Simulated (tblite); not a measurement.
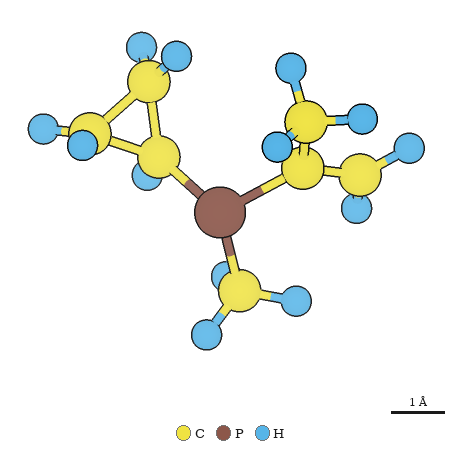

C₇H₁₃P, before the relaxation. The picture is a ball-and-stick view, seen at a tilt.

Computed with GFN2-xTB geometry optimisation, gas phase (tblite).

```xyz
21

C    -2.3401    0.6125   -0.5357
C    -1.4876   -0.1923    0.0654
C    -1.8269   -1.6670    0.1442
P     0.0846    0.4175    0.8074
C    -0.0910    2.2197    1.2107
C     1.5421    0.2362   -0.2989
C     1.7319   -0.9866   -1.1286
C     2.6491   -0.7595    0.0825
H    -2.0808    1.6580   -0.5746
H    -3.2835    0.2214   -0.9643
H    -1.4147   -2.2210   -0.6999
H    -2.9573   -1.8129    0.0868
H    -1.5682   -2.0697    1.1497
H     0.3599    2.4203    2.1981
H    -1.1561    2.4864    1.1440
H     0.4629    2.7904    0.4137
H     2.0221    1.2058   -0.6305
H     1.0248   -1.8473   -1.0931
H     2.1582   -0.7839   -2.1299
H     3.6905   -0.4803   -0.1845
H     2.4715   -1.4306    0.9371
```

Predict the outcome.

Over 221 geometry steps the energy falls by 113.0 kJ/mol. The largest move after the best rigid fit is that of H18, 1.53 Å. By element the largest moves are H 1.53 Å, C 0.85 Å, P 0.37 Å. Some distances before and after: C3–H12 1.141 → 1.088 Å, C7–C8 1.536 → 1.493 Å, C5–H16 1.126 → 1.089 Å, C6–C8 1.537 → 1.502 Å. Among the angles between lasting bonds that change: C2–P4–C6 113.7° → 97.7°, C5–P4–C6 107.6° → 96.8°, C8–C6–H17 108.8° → 117.3°. Among other motions, torsion angles change about C2–P4 by about 35°.

History of the run:

```json
{"step": "0", "E − E(0), kJ/mol": "0.00"}
{"step": "1", "E − E(0), kJ/mol": "-32.72"}
{"step": "2", "E − E(0), kJ/mol": "-54.63"}
{"step": "3", "E − E(0), kJ/mol": "-61.62"}
{"step": "4", "E − E(0), kJ/mol": "-67.22"}
{"step": "5", "E − E(0), kJ/mol": "-70.43"}
{"step": "6", "E − E(0), kJ/mol": "-73.27"}
{"step": "7", "E − E(0), kJ/mol": "-75.46"}
{"step": "8", "E − E(0), kJ/mol": "-77.94"}
{"step": "9", "E − E(0), kJ/mol": "-79.91"}
{"step": "10", "E − E(0), kJ/mol": "-81.32"}
{"step": "21", "E − E(0), kJ/mol": "-88.43"}
{"step": "32", "E − E(0), kJ/mol": "-94.43"}
{"step": "43", "E − E(0), kJ/mol": "-97.48"}
{"step": "54", "E − E(0), kJ/mol": "-98.56"}
{"step": "66", "E − E(0), kJ/mol": "-100.52"}
{"step": "77", "E − E(0), kJ/mol": "-102.83"}
{"step": "88", "E − E(0), kJ/mol": "-105.45"}
{"step": "99", "E − E(0), kJ/mol": "-107.13"}
{"step": "110", "E − E(0), kJ/mol": "-108.62"}
{"step": "121", "E − E(0), kJ/mol": "-109.20"}
{"step": "132", "E − E(0), kJ/mol": "-110.23"}
{"step": "143", "E − E(0), kJ/mol": "-110.78"}
{"step": "154", "E − E(0), kJ/mol": "-111.35"}
{"step": "165", "E − E(0), kJ/mol": "-111.79"}
{"step": "177", "E − E(0), kJ/mol": "-112.00"}
{"step": "188", "E − E(0), kJ/mol": "-112.24"}
{"step": "199", "E − E(0), kJ/mol": "-112.63"}
{"step": "210", "E − E(0), kJ/mol": "-112.99"}
{"step": "221", "E − E(0), kJ/mol": "-113.04"}
```

Final geometry:

```xyz
21

C    -2.5421    0.8311   -0.0333
C    -1.5754   -0.0724    0.0434
C    -1.7005   -1.4356   -0.5671
P    -0.0452    0.1554    1.0329
C     0.0944    2.0002    1.0732
C     1.1704   -0.1244   -0.3235
C     1.8443   -1.4609   -0.4343
C     2.6128   -0.2824    0.0638
H    -2.4748    1.7996    0.4305
H    -3.4554    0.6299   -0.5726
H    -0.9450   -1.5783   -1.3389
H    -2.6846   -1.5784   -1.0087
H    -1.5399   -2.1978    0.1953
H     1.1039    2.2500    1.3968
H    -0.6082    2.4068    1.7975
H    -0.0916    2.4322    0.0911
H     0.9581    0.4089   -1.2462
H     1.5757   -2.2256    0.2798
H     2.0654   -1.8443   -1.4201
H     3.3669    0.1535   -0.5747
H     2.8620   -0.2506    1.1148
```

The end point in the same view:

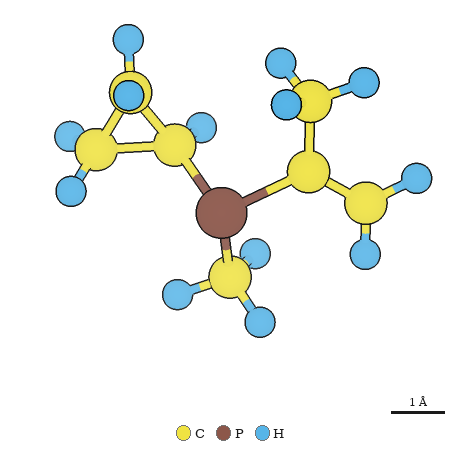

The GFN2-xTB geometry optimisation behind this (21 atoms in its input) took 1.8 s of wall time on one thread of Arm Neoverse V1, with a peak memory of 0.18 GiB. The host was shared with other jobs, which can slow a run.
